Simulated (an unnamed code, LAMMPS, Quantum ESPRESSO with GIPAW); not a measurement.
# From 11B NMR to local structure in B16K2O25

The model is a borate glass of 43 atoms, B16K2O25, relaxed by DFT. Its 11B parameters were calculated by GIPAW (PBE, shifts against BF3·OEt2), field gradients by PAW.

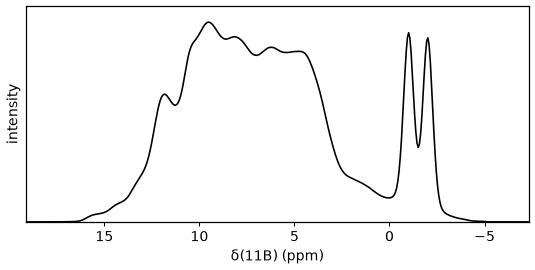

Simulated spectrum: 11B fast MAS, 11.7 T (159.9 MHz), central transition to second order, lines broadened by 0.6 ppm; rigid lattice, with dipolar and J couplings and satellite transitions left out. Well-separated maxima, weaker and overlapping ones left out (ppm: height): 11.8: 0.64, 9.5: 1.00, -1.0: 0.95, -2.0: 0.92.

```csv
line,δ_iso (ppm),span on the shift scale (ppm),|C_Q| (MHz),η_Q
1,16.6,36.1,2.47,0.46
2,15.4,23.4,2.35,0.39
3,15.3,14.1,2.60,0.16
4,14.8,7.9,2.70,0.04
5,14.3,11.2,2.54,0.05
6,14.2,28.9,2.42,0.35
7,13.3,34.2,2.21,0.45
8,12.6,17.4,2.38,0.01
9,12.6,35.9,2.57,0.46
10,12.3,12.4,2.36,0.21
11,11.9,5.9,2.18,0.15
12,11.9,35.1,2.49,0.29
13,11.7,12.8,2.36,0.13
14,10.0,37.6,2.13,0.56
15,-0.9,6.1,0.34,0.96
16,-1.9,7.7,0.34,0.05
```

**Question.** What surrounds the B atoms behind each line?

In the model: B[3]: lines 1, 2, 3, 4, 5, 6, 7, 8, 9, 10, 11, 12, 13, 14; B[4]: lines 15, 16. The classes stand apart in shift or in quadrupolar coupling.

```csv
atom,surroundings,further,mean bond (Å),bridge angle (°),δ_iso (ppm)
B5,B[3],next 3 B,1.387,125,16.6
B15,B[3],next 3 B,1.374,128,15.4
B11,B[3],next 3 B,1.381,129,15.3
B13,B[3],next 3 B,1.376,135,14.8
B1,B[3],next 3 B,1.380,133,14.3
B16,B[3],next 3 B,1.376,130,14.2
B6,B[3],next 3 B,1.378,132,13.3
B14,B[3],next 3 B,1.376,127,12.6
B7,B[3],next 3 B,1.376,135,12.6
B4,B[3],next 3 B,1.379,132,12.3
B3,B[3],next 3 B,1.374,130,11.9
B2,B[3],next 3 B,1.377,138,11.9
B8,B[3],next 3 B,1.378,136,11.7
B10,B[3],next 3 B,1.375,141,10.0
B9,B[4],next 4 B,1.480,129,-0.9
B12,B[4],next 4 B,1.480,131,-1.9
```

Higher coordination shields B: the mean shift drops by 15 ppm for each further neighbour. Planar BO3 has the far larger coupling (P_Q 2.4 against 0.4 MHz), which broadens its line and pulls it towards the narrow BO4 line, the more so the weaker the magnet. A cell this small, quenched at 100 K/ps, samples local units but gives no reliable shares of them. Strain and the lack of motion tend to raise the couplings of tetrahedral and modifier sites above measured ones. The response used a single k-point, (¼, ¼, ¼). In tests on three oxide cells of about 25 atoms that left errors of 1 to 3.5 ppm on Si and Al, under 1 ppm on B, Li and H and 5 to 12 ppm on O (r.m.s., against a shifted 2×2×2 mesh); other nuclei were not tested. Spans missed by up to 10 ppm on Si and Al and by tens of ppm on O, so none are given for anions. The reference line of 11B has a scatter of 0.18 ppm.

Wall times in the study that this comes from, which may hold more runs than are used here (PBE, K2B16O25, 43 atoms), on shared hosts:

| program | run | k-mesh | cutoff | hardware | wall time |
| --- | --- | --- | --- | --- | --- |
| unnamed code | SCF and fields at the nuclei | 2×2×2 | 420 eV | 8 threads of Arm Neoverse N1 | 21 s |

Each time is that of one step. Some steps read the files of earlier runs, which need not all be listed here.

[Logs are printed without paths, hosts, clocks, repeated set-up lines and the standing remarks that a program may print on its own settings, such as how far it seeks lower states.]

[Hosts, paths, dates, database ids (printed as entryN), source tags and the programs' standing remarks are cut or masked in the printed files.]

[Where a shifted k mesh is named, it is that of the shielding runs; field gradients and relaxations by the unnamed code can have run on the unshifted mesh.]

[This study's Quantum ESPRESSO runs used a patched development version (8.0dev).]
